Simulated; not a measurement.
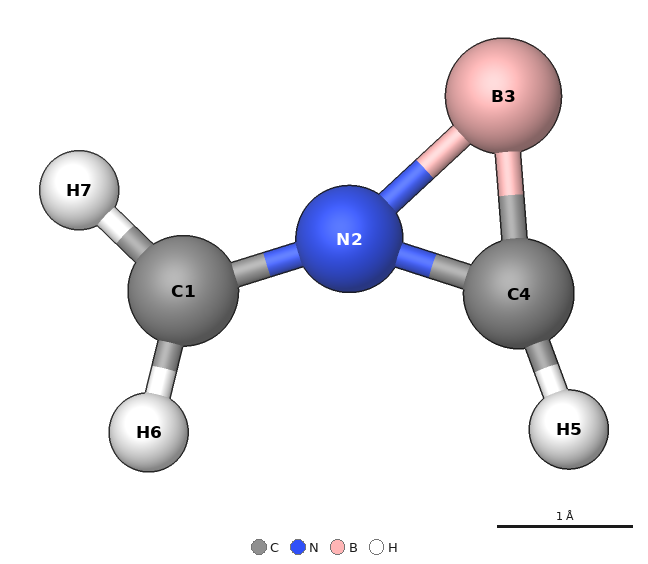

The view is orthographic, and the bar gives the scale. The species has charge −1 and is a spin singlet. The computed structure is the end point of a PBE0-D4/def2-TZVPD optimisation. No frequency run is at hand to confirm it as a minimum.

Write Cartesian coordinates in Å in the frame of the picture: x to the right, y up, z towards the viewer, origin at the mean of the atomic positions.

```xyz
7
C2H3BN
C   -1.14  -0.07  -0.06
N    0.10   0.32  -0.02
B    1.25   1.38  -0.04
C    1.36  -0.09   0.09
H    1.74  -1.10   0.20
H   -1.40  -1.12   0.01
H   -1.91   0.68  -0.17
```

Run time: the PBE0-D4/def2-TZVPD run behind this (7 atoms in its input) took 22 s of wall time on 2 threads of Arm Neoverse V2. The host was shared with other jobs. The program was a development build.
